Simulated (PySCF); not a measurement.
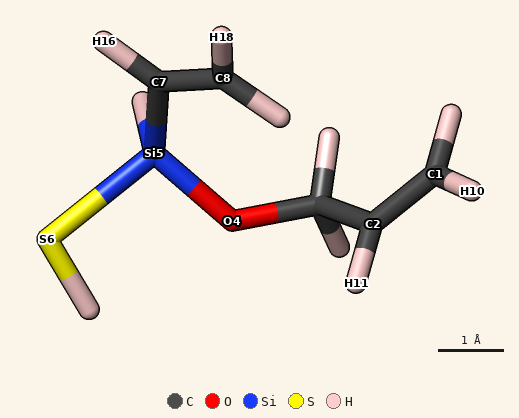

Fig. 1: The input geometry (stick view, seen at a tilt; atoms are numbered from 1 in the order of the input).

# C₅H₁₀OSSi: NMR shielding calculation

The run: NMR shielding calculation of C₅H₁₀OSSi. Method and program: GIAO PBE0/pcSseg-1 NMR shielding, non-relativistic, gas phase (PySCF 2.14.0).

The geometry comes from this level: GFN2-xTB. It belongs to a series of runs on one base structure; here: H on O replaced by allyl. Figures and captions count atoms from 1; the log counts them from 0 in places.

### Input
```
{"job": {"kind": "nmr", "xc": "PBE0", "basis": "pcSseg-1"}, "charge": 0, "multiplicity": 1}
C     -2.285900     1.058284     1.058811
C     -1.610487     1.097053    -0.073921
C     -1.308002    -0.103099    -0.916764
O      0.023147    -0.083506    -1.364798
Si     1.268698    -1.003269    -0.891276
S      2.821450    -0.296234    -2.195145
C      1.842734    -0.811700     0.890240
C      1.268903    -0.050557     1.810722
H     -2.668081     0.133064     1.458989
H     -2.493800     1.948199     1.627772
H     -1.222030     2.026903    -0.466372
H     -1.518361    -1.024510    -0.365307
H     -1.940127    -0.083171    -1.815299
H      1.009891    -2.413621    -1.187256
H      2.030279     0.416101    -2.979276
H      2.734329    -1.363341     1.162784
H      0.382769     0.526859     1.599393
H      1.655827     0.032864     2.815052
```

The first line tells a small driver script what to run in PySCF; the rest is the geometry in Å.

Run on 1 CPU thread, shared host.

Run as:
```bash
OMP_NUM_THREADS=1 python <driver script> task.json out
```

### What the program printed
```
coarse grid: 15968 points
cycle   1  E = -958.6569563818  dE =  9.267e-01  |g| = 7.139e-01  |ddm| = 3.826e+00
cycle   2  E = -958.5699692350  dE =  8.699e-02  |g| = 1.006e+00  |ddm| = 1.404e+00
cycle   3  E = -958.7572803941  dE = -1.873e-01  |g| = 1.342e-01  |ddm| = 9.233e-01
cycle   4  E = -958.7608922229  dE = -3.612e-03  |g| = 3.675e-02  |ddm| = 1.463e-01
cycle   5  E = -958.7611816594  dE = -2.894e-04  |g| = 1.308e-02  |ddm| = 3.959e-02
cycle   6  E = -958.7612203476  dE = -3.869e-05  |g| = 4.679e-03  |ddm| = 1.264e-02
cycle   7  E = -958.7612256682  dE = -5.321e-06  |g| = 7.663e-04  |ddm| = 4.257e-03
final grid: 144640 points
cycle   8  E = -958.8221679413  dE = -2.903e-05  |g| = 1.160e-02  |ddm| = 2.771e-02
cycle   9  E = -958.8221470582  dE =  2.088e-05  |g| = 1.576e-02  |ddm| = 2.007e-02
cycle  10  E = -958.8221959625  dE = -4.890e-05  |g| = 1.824e-03  |ddm| = 1.193e-02
cycle  11  E = -958.8221966355  dE = -6.731e-07  |g| = 1.769e-04  |ddm| = 1.695e-03
cycle  12  E = -958.8221966413  dE = -5.790e-09  |g| = 9.325e-05  |ddm| = 2.664e-04
cycle  13  E = -958.8221966433  dE = -1.952e-09  |g| = 3.417e-05  |ddm| = 9.024e-05
cycle  14  E = -958.8221966436  dE = -2.890e-10  |g| = 6.348e-06  |ddm| = 3.090e-05
```

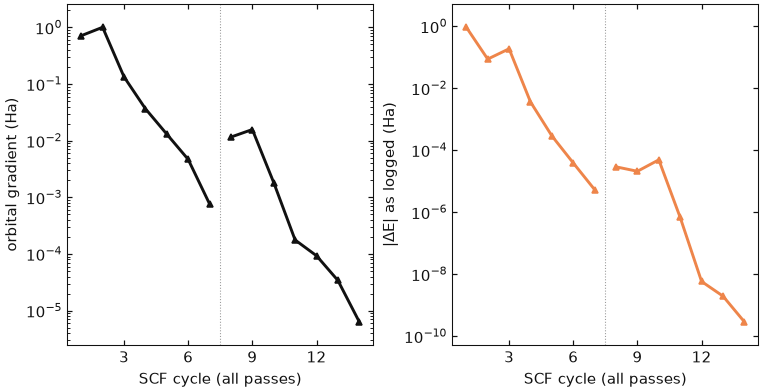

Fig. 2: Convergence of the self-consistent field: orbital gradient and size of the energy change against the SCF cycle. The dotted line marks the change from a coarse to the final integration grid. The first 7 cycles use a coarse grid, the final grid takes over at cycle 8, and the field converges after 14 cycles in all.

```
converged SCF energy = -958.8221966436

GIAO shielding tensors (ppm)
atom      isotropic    diamagn.    paramagn.     s11        s22        s33       span
  0 C       63.884     254.918    -191.034    -49.011     75.409    165.253    214.263
  1 C       37.050     258.236    -221.186    -83.677     44.810    150.015    233.692
  2 C      116.026     244.600    -128.575     89.630    108.504    149.942     60.312
  3 O      293.708     400.734    -107.026    265.478    301.396    314.251     48.773
  4 Si     353.916     881.202    -527.286    317.152    342.807    401.788     84.636
  5 S      727.744    1057.803    -330.060    580.978    717.281    884.972    303.994
  6 C       43.114     265.320    -222.206    -74.670     40.524    163.489    238.160
  7 C       44.153     257.540    -213.387    -77.448     39.503    170.406    247.854
  8 H       26.247      31.660      -5.413     22.603     26.118     30.019      7.415
  9 H       26.214      29.256      -3.041     23.042     25.652     29.949      6.906
 10 H       25.171      32.480      -7.309     21.721     25.402     28.390      6.669
 11 H       27.588      32.517      -4.929     23.877     26.301     32.587      8.709
 12 H       26.784      28.647      -1.862     21.819     26.664     31.870     10.051
 13 H       25.947      29.444      -3.498     22.640     24.096     31.105      8.465
 14 H       31.144      31.919      -0.776     22.957     28.674     41.800     18.842
 15 H       25.565      29.919      -4.354     23.429     25.269     27.997      4.568
 16 H       25.114      35.927     -10.813     22.133     25.441     27.768      5.635
 17 H       25.402      30.016      -4.615     23.254     24.711     28.239      4.985
```

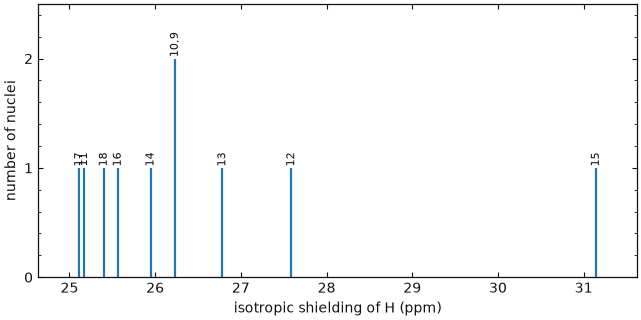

Fig. 3: Isotropic shieldings of the hydrogen nuclei in this fixed geometry, labelled by atom number; shielding grows to the right, so chemical shift grows to the left. The least shielded is H17 (25.1 ppm), the most shielded H15 (31.1 ppm).

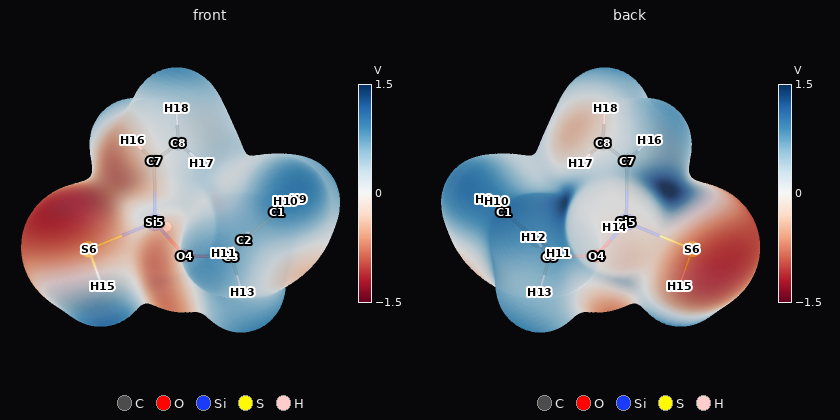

Fig. 4: The molecular electrostatic potential painted on the density surface at 0.002 e/bohr³, seen at a tilt and from behind; red is negative and blue positive. Its dipole moment is 3.15 D.

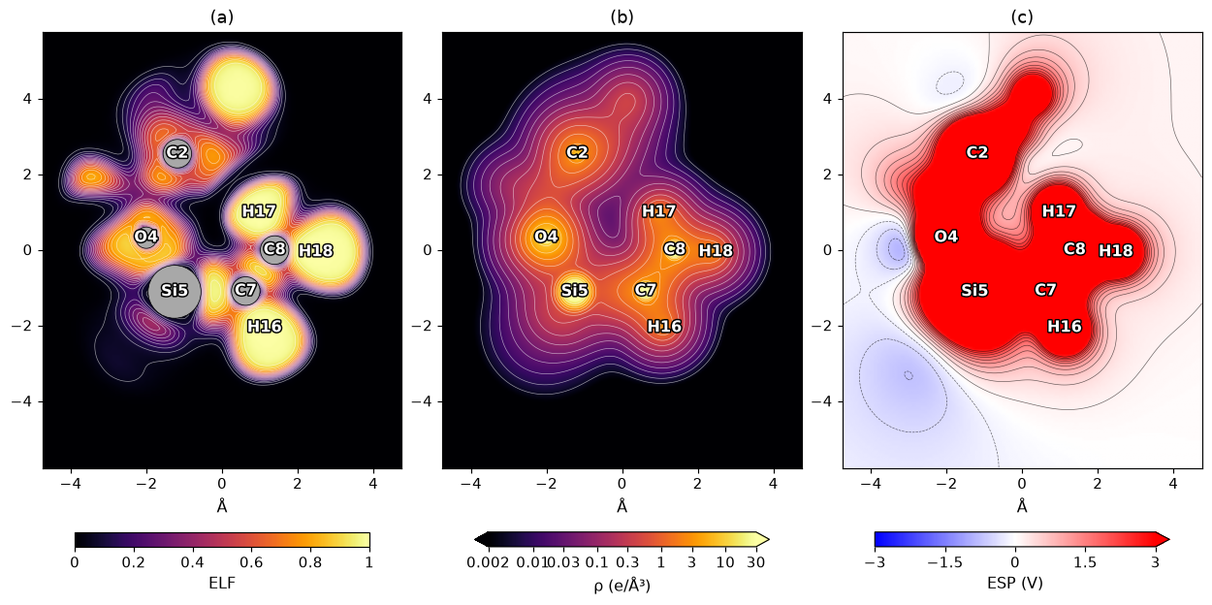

Fig. 5: (a) ELF; (b) electron density; (c) molecular electrostatic potential on the plane of atoms Si5, C7 and H16. Grey discs, where drawn, cover atomic cores. The section cuts through C, O, Si and H sites. C–H (1.08 Å): ρ at the midpoint is about 2 e/Å³; the ELF climbs to about 1 towards the hydrogen, as it does in any bond to H; a covalent bond by its length.

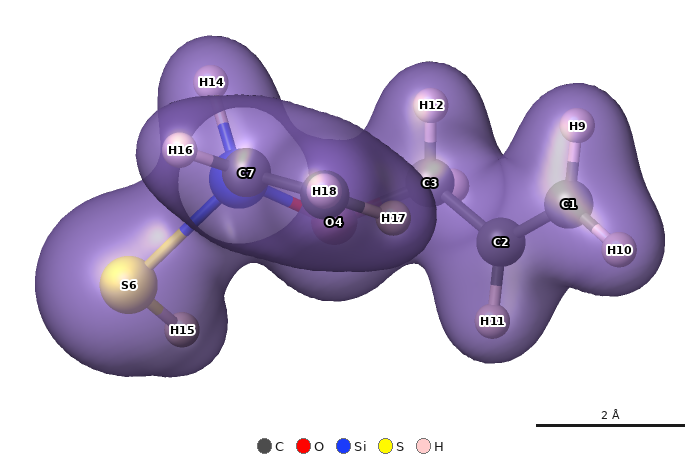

Fig. 6: Isosurface of the electron density at 0.2 e/Å³ (purple), seen from the side. At this value the surface is in one piece. On the grid the lowest density along these lines, outside the cores, is 2.3 e/Å³ (C–C, 1.32 Å), 1.7 e/Å³ (C–O, 1.40 Å), 1 e/Å³ (Si–O, 1.62 Å) and 0.82 e/Å³ (C–Si, 1.88 Å).

### Results in brief

- outcome: converged
- total energy: −958.822197 hartree
- HOMO: −7.06 eV
- LUMO: −0.50 eV
- dipole moment: 3.15 D
- isotropic shielding, C: 37.0 to 116.0 ppm
- isotropic shielding, O: 293.7 ppm
- isotropic shielding, Si: 353.9 ppm
- isotropic shielding, S: 727.7 ppm
- isotropic shielding, H: 25.1 to 31.1 ppm
- wall time: 2 min
- peak memory: 0.91 GiB

Hardware used: one thread of Intel Xeon at 2.5 GHz. The machine was shared with other jobs.
